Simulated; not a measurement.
## 1T-CoBrI monolayer in a perpendicular field

What dipole does a perpendicular field induce in the 1T-CoBrI monolayer? A positive field points along +c.

Calculated with an electronic-structure code; plane-wave DFT, PBE-D3(BJ), built-in PAW (set soft_1); PAW set soft_1.

### Step 1. Set-up

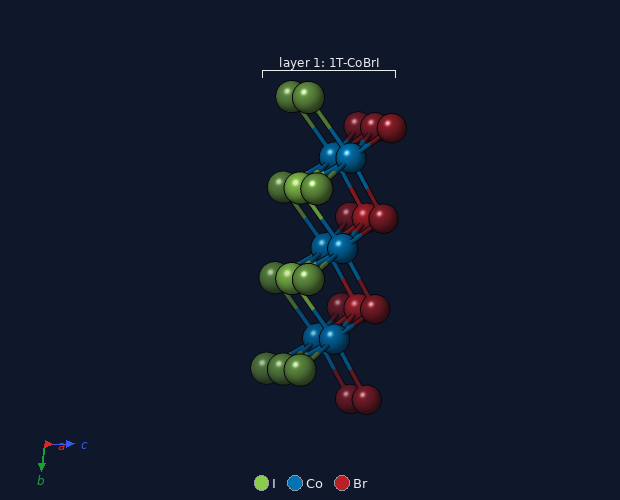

Start, viewed from the side, with the c axis across the page; iodine green, cobalt blue, bromine red. 1×2×1 cells are drawn. Some periodic images of atoms are drawn too.

The cell holds 3 atoms: 1 I, 1 Co and 1 Br. Its edges and angles: a = 3.680 Å, b = 3.680 Å, c = 36.363 Å, α = 90.0°, β = 90.0°, γ = 120.0°. Vacuum lies along c.

### Step 2. Relaxation

The starting cell is a guess, so the in-plane lattice and the atoms are relaxed first, with the slab cut off from its images along the normal.

Contents of input.yaml:

```yaml
crystal:
  lattice:
    - [3.680201, 0.0, 0.0]
    - [-1.8401005, 3.187147557, 0.0]
    - [0.0, 0.0, 36.3626390714]
  atoms:
    - { symbol: I, position: [0.6666666667, 0.3333333333, 0.4633877087] }
    - { symbol: Co, position: [0.0, 0.0, 0.5049295303], spin: 3.0 }
    - { symbol: Br, position: [0.3333333333, 0.6666666667, 0.5366122913] }
  periodic: [true, true, false]
magnetization:
  spin_polarized: true
kpoints:
  mp_grid: { grid: [12, 12, 1] }
hamiltonian:
  xc: pbe
  dispersion: d3bj
  pseudopotentials: { kind: paw, paw: { folder: soft_1 } }
scf:
  occupations: { method: fermi_dirac, width: 0.05 }
  convergence: { dr2_threshold: 1.0e-09 }
relax:
  f_tol: 0.004
  max_steps: 90
  cell: {}
output:
  write_potential: true
  write_density: true
  volumetric_format: npy
```

On the command line:

```bash
$ dft run input.yaml --threads 4 --pin off --max-ram 6144MiB --backend cpu --events-out ev --progress --plain --runs-dir out
```

Numbers of over 12 decimals in the logs are rounded to 6 here.

What it wrote:

```text
Warning: relax.cell: scf.convergence.dr2_threshold = 1e-9 eV is looser than the 1.87099573969e-10 eV advised for a relaxation that steers and ends on the stress (1e-10 eV for each atom of the cell: 3, times the square of relax.cell.stress_2d_tol = 0.05 N/m over 12.7 Å (the atoms' height at the walk's start and 5 Å past either face), 3.949e-2 GPa, over a crystal's default 0.05). What an SCF threshold leaves in a stress goes as its square root, and in the free energy as the threshold itself, and one threshold admits the most on a small cell: [figures from the program's tests cut] Set scf.convergence.dr2_threshold to 1.87099573969e-10 eV or tighter. [rest of the remark cut]
Engine: dft, aarch64-unknown-linux-gnu
Pseudopotentials: kind: paw
Pseudopotential: I, paw, valence charge 17, recommended cutoff 420 eV (normal), soft_1/I.paw
Pseudopotential: Co, paw, valence charge 17, recommended cutoff 420 eV (normal), soft_1/Co.paw
Pseudopotential: Br, paw, valence charge 7, recommended cutoff 420 eV (normal), soft_1/Br.paw
Functional definition: PBE
  parameter kappa = 0.804
  parameter beta = 0.066725
  exchange = pbe_x(kappa = kappa, mu = beta*pi^2/3)
  correlation = pbe_c(beta = beta)
Crystal: 3 atoms, lattice volume = 426.510 Å³
Basis set: ecut = 420 eV, 8305 PW (Γ), exchange–correlation on 50×50×500 points (8 copies of the dense FFT grid, shifted against one another)
Bands: 27, of which v1, the nominal top of the filled ones, is band 21 counted from 1 (20 counted from 0)
Symmetry: 6 space group operations
Space group: P3m1 (ITA 156), of the structure as read, at distance tolerance 7.5e-5 Å
Magnetic group: BNS 156.49 (UNI 1279), of the structure as read, at distance tolerance 7.5e-5 Å
k-points: 19 of 144 (time reversal used)
Non-local potential: I, projectors of the file, l = 0: 2, l = 1: 2, l = 2: 2, l = 3: 1
Non-local potential: Co, projectors of the file, l = 0: 3, l = 1: 2, l = 2: 3, l = 3: 1
Non-local potential: Br, projectors of the file, l = 0: 2, l = 1: 2, l = 2: 2
PAW form: soft (Blöchl's): semilocal exchange-correlation on the pseudo side does not see the compensation charge
PAW one-centre angular grid: I, 590 points (default); XC on 64 Gauss nodes
PAW one-centre angular grid: Co, 590 points (default); XC on 64 Gauss nodes
PAW one-centre angular grid: Br, 110 points (default); XC on 64 Gauss nodes
Initial density: superposition of atomic densities (neutral atoms: chi_scale 0, normalization atom)
Starting moments: Σ|m| = 3 μB on 1 of 3 sites
Initial wavefunctions: pseudopotential atomic-orbital guess
Functional: x = pbe(κ = 0.804, μ = 0.219515), c = pbe(β = 0.066725)
iter 1 solved again at ethr=1.28e-3 eV; its pass at ethr=3.10e-3 eV (dr2=5.24e-1 eV) is discarded
SCF iter   1: F=—  HF=-15421.642834 eV  |F-HF|=—  |Δ(HF+E_count)|=         —  Δρ=1.17e-2 (↑4.90e-3 ↓1.17e-2)  dr2=5.30e-1  dr2_m=1.50e-1  M=2.972 μB ∫|m|=2.978 μB  β_m=0.30  ethr=1.28e-3  ⟨swp⟩=1.5  Hψ=10710  notcnv=0
Mixer restart at iter 1: flushing history
preconditioner: auto → LDOS  [metal: Δε(μ)=0.037 eV  Ē_g=10.113 eV  σ=0.050 eV  W_gap=0.18  n_scr=20 (ndim 8)  ℏωp=8.6 eV  f_vac=0.813  D(μ)=5.61/eV (n_scr^D=16)]
spin=Collinear: LDOS preconditioning applied to the charge; magnetization (m = ρ↑ − ρ↓) channel mixes plain (no charge-response kernel on spin).
SCF iter   2: F=—  HF=-15422.137712 eV  |F-HF|=—  |Δ(HF+E_count)|=   4.95e-1  Δρ=9.06e-3 (↑3.74e-3 ↓9.06e-3)  dr2=1.83e-1  dr2_m=1.21e-1  M=2.918 μB ∫|m|=2.926 μB  β_m=0.65  ethr=1.28e-3  ⟨swp⟩=4.7  Hψ=2318  notcnv=0  defer=21
SCF iter   3: F=—  HF=-15423.141008 eV  |F-HF|=—  |Δ(HF+E_count)|=         —  Δρ=2.49e-2 (↑2.05e-2 ↓2.49e-2)  dr2=3.10e-1  dr2_m=1.98e0  M=1.574 μB ∫|m|=1.691 μB  β_m=0.65  ethr=4.47e-4  ⟨swp⟩=5.2  Hψ=2816  notcnv=0  defer=53
Mixer restart at iter 3: flushing history
SCF iter   4: F=—  HF=-15423.243493 eV  |F-HF|=—  |Δ(HF+E_count)|=   1.02e-1  Δρ=1.98e-2 (↑1.65e-2 ↓1.98e-2)  dr2=1.21e-1  dr2_m=1.27e0  M=1.072 μB ∫|m|=1.223 μB  β_m=0.37  ethr=4.47e-4  ⟨swp⟩=3.7  Hψ=2183  notcnv=0  defer=50
SCF iter   5: F=—  HF=-15423.282034 eV  |F-HF|=—  |Δ(HF+E_count)|=   3.85e-2  Δρ=2.47e-3 (↑1.23e-3 ↓2.47e-3)  dr2=5.13e-2  dr2_m=4.51e-3  M=1.000 μB ∫|m|=1.079 μB  β_m=0.56  ethr=2.96e-4  ⟨swp⟩=4.3  Hψ=2459  notcnv=0  defer=49
SCF iter   6: F=—  HF=-15423.268002 eV  |F-HF|=—  |Δ(HF+E_count)|=   1.40e-2  Δρ=3.98e-3 (↑3.63e-3 ↓3.98e-3)  dr2=6.02e-3  dr2_m=5.46e-2  M=1.000 μB ∫|m|=1.070 μB  β_m=0.50  ethr=1.25e-4  ⟨swp⟩=4.1  Hψ=2557  notcnv=0  defer=49
SCF iter   7: F=—  HF=-15423.266785 eV  |F-HF|=—  |Δ(HF+E_count)|=   1.22e-3  Δρ=5.43e-4 (↑5.33e-4 ↓5.43e-4)  dr2=8.61e-4  dr2_m=1.09e-3  M=1.000 μB ∫|m|=1.083 μB  β_m=0.66  ethr=1.47e-5  ⟨swp⟩=3.2  Hψ=2149  notcnv=0  defer=46
SCF iter   8: F=—  HF=-15423.267120 eV  |F-HF|=—  |Δ(HF+E_count)|=   3.35e-4  Δρ=1.18e-4 (↑5.41e-5 ↓1.18e-4)  dr2=1.09e-4  dr2_m=2.14e-5  M=1.000 μB ∫|m|=1.077 μB  β_m=0.61  ethr=2.10e-6  ⟨swp⟩=3.4  Hψ=2194  notcnv=0  defer=43
SCF iter   9: F=—  HF=-15423.267115 eV  |F-HF|=—  |Δ(HF+E_count)|=   4.78e-6  Δρ=1.05e-4 (↑9.41e-5 ↓1.05e-4)  dr2=4.72e-6  dr2_m=3.65e-5  M=1.000 μB ∫|m|=1.076 μB  β_m=0.81  ethr=2.65e-7  ⟨swp⟩=3.1  Hψ=1929  notcnv=0  defer=42
SCF iter  10: F=—  HF=-15423.267122 eV  |F-HF|=—  |Δ(HF+E_count)|=   6.79e-6  Δρ=2.62e-5 (↑2.62e-5 ↓1.56e-5)  dr2=1.34e-6  dr2_m=1.55e-6  M=1.000 μB ∫|m|=1.076 μB  β_m=0.78  ethr=1.15e-8  ⟨swp⟩=3.3  Hψ=2174  notcnv=0  defer=42
SCF iter  11: F=—  HF=-15423.267122 eV  |F-HF|=—  |Δ(HF+E_count)|=   9.20e-8  Δρ=5.25e-6 (↑5.25e-6 ↓4.80e-6)  dr2=6.43e-8  dr2_m=9.28e-8  M=1.000 μB ∫|m|=1.076 μB  β_m=0.77  ethr=3.27e-9  ⟨swp⟩=3.0  Hψ=1950  notcnv=0  defer=42
SCF iter  12: F=—  HF=-15423.267122 eV  |F-HF|=—  |Δ(HF+E_count)|=   2.01e-7  Δρ=9.12e-7 (↑9.12e-7 ↓3.39e-7)  dr2=4.51e-9  dr2_m=6.43e-10  M=1.000 μB ∫|m|=1.076 μB  β_m=0.79  ethr=1.57e-10  ⟨swp⟩=3.1  Hψ=1837  notcnv=0  defer=42
SCF iter  13: F=-15423.267122 eV  HF=-15423.267122 eV  |F-HF|=3.30e-9  |Δ(HF+E_count)|=   2.78e-8  Δρ=2.10e-7 (↑1.49e-7 ↓2.10e-7)  dr2=5.07e-10  dr2_m=1.06e-11  M=1.000 μB ∫|m|=1.076 μB  ethr=2.44e-12  ⟨swp⟩=9.1  Hψ=7825  notcnv=0
SCF 1 converged in 13 iterations: F = -15423.267122 eV  dr2 = 5.07e-10
  greatest PAW one-centre occupation: 1.002 electrons in one spin orbital (limit 2), on the Co atom at site 1 (counted from 0), in its partial waves of l = 1
[...]
eigensolver tolerance schedule: the retry pair's looser diagonalisation over-reported the residual by 471.32 of it (diagonalisation noise at 0.32 of the residual, at the tolerance the schedule requests for it); recorded, not acted on — ethr = c·dr2/N_el stays at c = 1.0e-1
preconditioner: auto → LDOS  [metal: Δε(μ)=0.052 eV  Ē_g=9.282 eV  σ=0.050 eV  W_gap=0.25  n_scr=18 (ndim 8)  ℏωp=8.5 eV  f_vac=0.812  D(μ)=2.96/eV (n_scr^D=12)]
spin=Collinear: LDOS preconditioning applied to the charge; magnetization (m = ρ↑ − ρ↓) channel mixes plain (no charge-response kernel on spin).
SCF iter   2: F=—  HF=-15423.375579 eV  |F-HF|=—  |Δ(HF+E_count)|=   1.63e-3  Δρ=1.58e-5 (↑1.58e-5 ↓1.44e-5)  dr2=1.32e-6  dr2_m=7.80e-9  M=1.002 μB ∫|m|=1.097 μB  β_m=0.50  ethr=3.35e-9  ⟨swp⟩=4.0  Hψ=2832  notcnv=0
SCF iter   3: F=—  HF=-15423.375818 eV  |F-HF|=—  |Δ(HF+E_count)|=   2.39e-4  Δρ=7.95e-6 (↑7.95e-6 ↓7.49e-6)  dr2=2.69e-7  dr2_m=2.29e-9  M=1.002 μB ∫|m|=1.097 μB  β_m=0.66  ethr=3.23e-9  ⟨swp⟩=2.1  Hψ=1336  notcnv=0
SCF iter   4: F=—  HF=-15423.376031 eV  |F-HF|=—  |Δ(HF+E_count)|=   2.13e-4  Δρ=6.69e-7 (↑6.69e-7 ↓5.56e-7)  dr2=5.39e-9  dr2_m=9.22e-11  M=1.002 μB ∫|m|=1.097 μB  β_m=0.66  ethr=6.55e-10  ⟨swp⟩=3.7  Hψ=2054  notcnv=0  defer=1
SCF iter   5: F=—  HF=-15423.376021 eV  |F-HF|=—  |Δ(HF+E_count)|=   9.76e-6  Δρ=6.84e-7 (↑6.84e-7 ↓5.46e-7)  dr2=3.25e-9  dr2_m=3.15e-11  M=1.002 μB ∫|m|=1.097 μB  β_m=0.54  ethr=1.31e-11  ⟨swp⟩=4.0  Hψ=2681  notcnv=0  defer=2
SCF iter   6: F=—  HF=-15423.376021 eV  |F-HF|=—  |Δ(HF+E_count)|=   3.24e-7  Δρ=4.04e-7 (↑4.04e-7 ↓2.83e-7)  dr2=1.17e-9  dr2_m=2.12e-11  M=1.002 μB ∫|m|=1.097 μB  β_m=0.28  ethr=7.94e-12  ⟨swp⟩=2.3  Hψ=1376  notcnv=0  defer=2
SCF iter   7: F=—  HF=-15423.376021 eV  |F-HF|=—  |Δ(HF+E_count)|=   3.12e-8  Δρ=9.00e-8 (↑9.00e-8 ↓5.13e-8)  dr2=7.48e-11  dr2_m=7.18e-12  M=1.002 μB ∫|m|=1.097 μB  β_m=0.44  ethr=2.85e-12  ⟨swp⟩=2.8  Hψ=1986  notcnv=0  defer=2
iter 8 met the thresholds in force, and the SCF goes on: an eigenvalue changes by 2.26 meV, over its tolerance of 0.05 meV (output.eigenvalues, Limitations)
SCF iter   8: F=-15423.376021 eV  HF=-15423.376021 eV  |F-HF|=9.37e-9  |Δ(HF+E_count)|=   3.90e-8  Δρ=5.10e-8 (↑2.97e-8 ↓5.10e-8)  dr2=7.86e-11  dr2_m=7.21e-13  M=1.002 μB ∫|m|=1.097 μB  β_m=0.46  ethr=1.00e-12  ⟨swp⟩=17.1  Hψ=7514  notcnv=0
iter 9 met the thresholds in force, and the SCF goes on: an eigenvalue changes by 1.33 meV, over its tolerance of 0.05 meV (output.eigenvalues, Limitations)
SCF iter   9: F=-15423.376021 eV  HF=-15423.376021 eV  |F-HF|=2.31e-8  |Δ(HF+E_count)|=   1.36e-8  Δρ=1.24e-8 (↑1.21e-8 ↓1.24e-8)  dr2=4.17e-12  dr2_m=6.08e-14  M=1.002 μB ∫|m|=1.097 μB  β_m=1.00  ethr=1.00e-12  ⟨swp⟩=8.7  Hψ=5519  notcnv=0
Mixer restart at iter 9: flushing history
iter 10 met the thresholds in force, and the SCF goes on: an eigenvalue changes by 0.07 meV, over its tolerance of 0.05 meV (output.eigenvalues, Limitations)
SCF iter  10: F=-15423.376021 eV  HF=-15423.376021 eV  |F-HF|=1.18e-10  |Δ(HF+E_count)|=   2.32e-8  Δρ=5.86e-8 (↑5.86e-8 ↓4.84e-8)  dr2=2.34e-10  dr2_m=1.63e-13  M=1.002 μB ∫|m|=1.097 μB  β_m=1.00  ethr=1.00e-12  ⟨swp⟩=9.4  Hψ=5924  notcnv=0  κ⁻¹=1.0e0(r=1)
SCF iter  11: F=-15423.376021 eV  HF=-15423.376021 eV  |F-HF|=7.28e-11  |Δ(HF+E_count)|=    0.00e0  Δρ=1.25e-8 (↑1.25e-8 ↓1.23e-8)  dr2=3.39e-12  dr2_m=2.19e-15  M=1.002 μB ∫|m|=1.097 μB  ethr=1.00e-12  ⟨swp⟩=7.3  Hψ=5285  notcnv=0
SCF 6 converged in 11 iterations: F = -15423.376021 eV  dr2 = 3.39e-12
relax step   6: F+E_penalty+E_count = -15423.37602136 eV  Δ(F+E_penalty+E_count) = -2.947e-4 eV  max|allowed force component| = 3.497e-4 eV/Å  Δτ_max = 0.0000 Å  P = -0.001 N/m  Ω = 433.858 Å³  fix = [c, alpha, beta]  reactions: c -0.000 N/m  stress off target by 1.01e-3 N/m on what of the cell is left free  SCF on the basis re-selected at this cell (its energy is not comparable with the rows above)  (11 SCF iters)
basis re-selected at this cell: Δ(F+E_penalty+E_count) = -2.947e-4 eV, ΔP = -0.003 N/m vs the last step (what re-selecting the basis moved, of the pressure what is left beyond the Pulay correction that the steps carried, after the strain that the cell walked since its last selection, with what the two solves' SCF thresholds leave and, on support functions, any second-order correction that the steps lacked; it is no m [...]
WARN: The output density's exchange-correlation potential varies sharply where the density is thin. Do not read a vacuum level from v_tot or v_xc, or from such a field of the output density. On a cell that repeats whose density bears no net charge and no dipole along the vacuum's axis use v_es (v_loc + v_h of the components); under efield.dipole_correction with no amplitude use v_es + v_field, which holds any externa [...]
SCF converged after 11 iterations
an eigenvalue changed by more than its tolerance at an iteration that met the thresholds in force, so the SCF went on 3 times, its first undamped step at iteration 9: the last check found none over its tolerance
Magnetization: 1.0015 μB (21.0008 up, 19.9992 down)
Absolute magnetization: 1.0955 μB (∫|ρ↑−ρ↓|, with the PAW one-centre terms)
Spin contamination: 0.0525 ħ² per cell (⟨S²⟩ above its minimum at these occupations)
Per-site moments (μB) at R_I (Å): [(-0.00820513, 1.072682), (0.936683, 1.042623), (0.026381, 1.042623)]
Free energy (F): -15423.376021 eV
Harris-Foulkes:  -15423.376021 eV  (|F-HF|=7.28e-11)
Internal energy: -15423.352144 eV  (E = F + TS)
E sigma→0 (E₀):  -15423.364083 eV
Entropy (-TS):   -0.023877 eV (-7.959 meV/atom)
Fermi energy:    -4.829302 eV
--- Per-component energies (eV) ---
  E_band       = -1301.738578
  E_kinetic    = 584.224934
  E_local      = -104983.970700  (includes V_loc(G=0)·N_el)
  E_nonlocal   = 609.089998
  E_hartree    = 51862.984034
  E_xc         = -395.309839
  E_vxc        = -336.405610  (∫ρ·V_xc dr)
  E_paw        = -8676.079479  (= ΣΔE_a)
  E_vpaw       = -900.643021  (= ΣTr[D̂ρ^β])
  E_aug_tail   = -0.002505  (compensation charges beyond the density's cutoff)
  E_ewald      = 45576.423228
  E_disp       = -0.711815  (pairwise vdW)
  E_smearing   = -0.023877  (= −TS)
  E_closure    = -0.000000  (closes the sum)
  Σ components = -15423.376021   (vs F -15423.376021, Δ=0.00e0)
--- Forces (eV/Å), atoms counted from 1 ---
  atom   1  I      0.00000000    -0.00000000     0.00034961
  atom   2  Co    -0.00000000    -0.00000000    -0.00002464
  atom   3  Br     0.00000000     0.00000000    -0.00032515
  max |Σ_I F_I| component: 1.78e-7 eV/Å
--- 2D stress c σ (N/m, compression-positive) ---
       -0.001007       0.000000       0.000000
        0.000000      -0.001007       0.000000
        0.000000       0.000000      -0.000000
  P = ½ c Tr σ = -0.0010 N/m
--- Band table (eV; the first three rows and the last of 38) ---
  k-point 0 ↑: bands = [... 17 lower, -6.2261, -6.2261, -5.8557, -4.2443, -4.2443, -1.4182, -0.5617, -0.1174, ... 2 higher]
  k-point 1 ↑: bands = [... 17 lower, -6.1595, -5.9841, -5.7219, -4.5432, -4.3183, -1.2142, -0.3929, 0.0356, ... 2 higher]
  k-point 2 ↑: bands = [... 17 lower, -6.1818, -5.7822, -5.6114, -5.0408, -4.4693, -0.7822, -0.0408, 0.2980, ... 2 higher]
  k-point 18 ↓: bands = [... 17 lower, -5.5387, -5.2805, -5.1901, -4.0291, -3.6485, -0.1702, 1.1522, 2.1825, ... 2 higher]
  the weakly bound empty levels are not read free of the cell's end (no_gap_told)
--- Relaxed structure (5 steps of the walk, 5 accepted, 1 SCFs on fresh bases) ---
  F+E_penalty+E_count = -15423.37602136 eV   max|allowed force component| = 3.497e-4 eV/Å   (the final SCF, on the basis selected at the relaxed cell)
  cell:  # Å, volume = 433.8581 Å³
    - [3.711768, 1.168218795233225e-18, 0]
    - [-1.855884, 3.214486, 0]
    - [0, 0, 36.3626390714]
  atoms:
    - { symbol: I, position: [0.666667, 0.333333, 0.462351] }
    - { symbol: Co, position: [-2.269350133429403e-18, 0, 0.502861] }
    - { symbol: Br, position: [0.333333, 0.666667, 0.539718] }
```

The job ended after 98 s (4 threads of Arm Neoverse V1, shared host; peak memory 0.94 GiB).

The steps of the relaxation:

```csv
step,energy less that of the first step (eV),largest force component (eV/Å),volume (Å³)
1,0.0000,1.1713,426.51
2,-0.0709,0.4644,421.69
3,-0.0976,0.3190,428.95
4,-0.1083,0.0582,434.27
5,-0.1086,0.0002,433.86
6*,-0.1089,0.0003,433.86
```

Relaxation steps marked * repeat the geometry before them on a plane-wave basis chosen anew for their cell, so energy and pressure can jump there.

The run keeps the 6 symmetry operations that it works with, so distortions that break them were not tested.

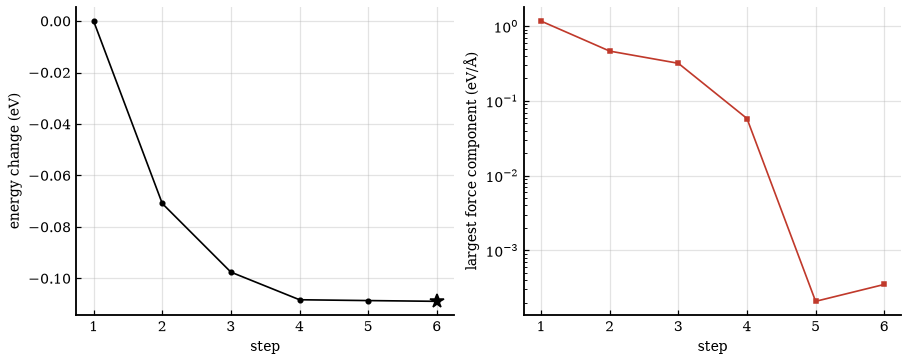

Energy and largest force along the relaxation. Stars mark steps on a basis chosen anew.

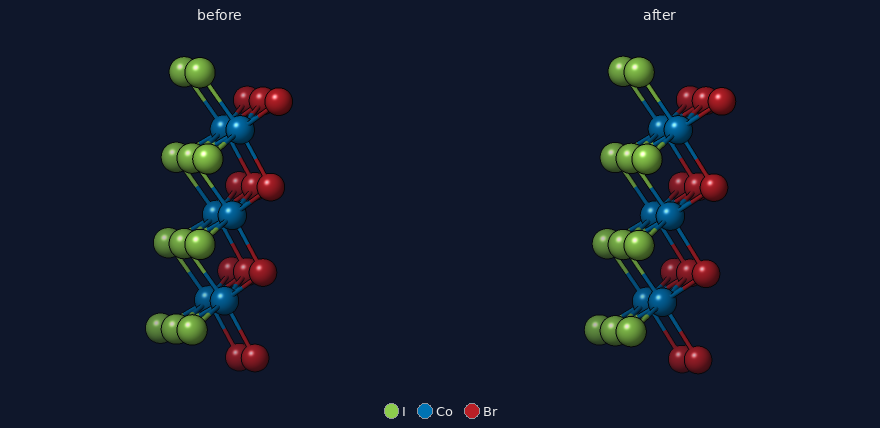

Before and after, at one scale.

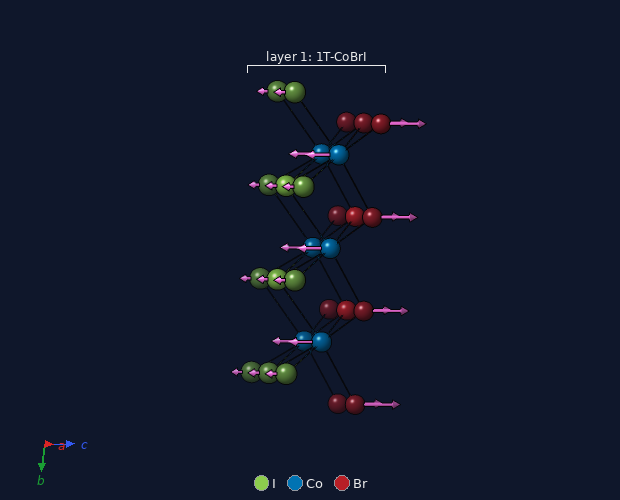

Displacements in the relaxation, exaggerated, measured against the changing cell; the longest in the cell stands for 0.11 Å. 1×2×1 cells are drawn. Some periodic images of atoms are drawn too.

```csv
cell as run,before,after,change
a (Å),3.680,3.712,+0.9 %
b (Å),3.680,3.712,+0.9 %
```

The atoms that moved most (Å, along periodic axes as changes of fractional coordinates times the final cell, across vacuum about the mean position):

```csv
atom,dx,dy,dz,length
Br3,0.000,0.000,0.113,0.113
Co2,0.000,0.000,-0.075,0.075
I1,0.000,0.000,-0.038,0.038
```

Final coordinates:

```xyz
3
Lattice="3.7118 0.0000 0.0000 -1.8559 3.2145 0.0000 0.0000 0.0000 36.3626" Properties=species:S:1:pos:R:3
I     1.8559    1.0715   16.8123
Co    0.0000    0.0000   18.2853
Br    0.0000    2.1430   19.6256
```

This step gave:

```
energy at zero smearing : -15423.3641 eV
total moment            : 1.002 μB
site moments            : -0.008205, 0.9367, 0.02638 μB
```

Site moment by atom:

| atom | site moment (μB) |
| --- | --- |
| I1 | -0.008 |
| Co2 | 0.937 |
| Br3 | 0.026 |

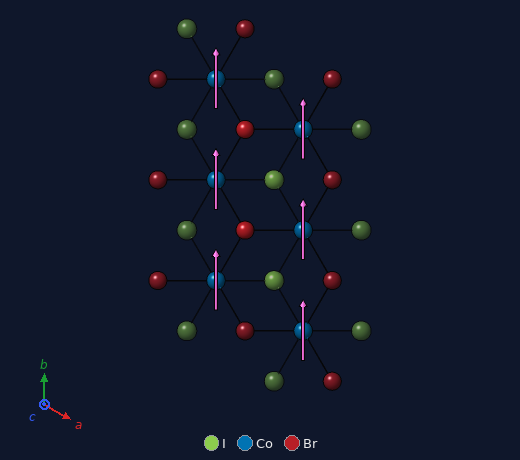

Site moment as arrows, the longest 0.937 μB. Up and down stand for the sign. Arrows give size and sign along the axis of quantisation, drawn up and down the page. 1×2×1 cells are drawn. Some periodic images of atoms are drawn too.

The lattice constant a goes from 3.680 to 3.712 Å.

(Part 1 of 3 ends here.)

[Logs are printed without paths, hosts, clocks, repeated set-up lines and the standing remarks that a program may print on its own settings, such as how far it seeks lower states.]

[Hosts, paths, dates, database ids (printed as entryN), source tags and the programs' standing remarks are cut or masked in the printed files.]

[Maps of the electrostatic potential energy from the program leave out the sawtooth potential of an applied field or a dipole correction, so their vacuum need not be flat; planar profiles and work functions include it.]
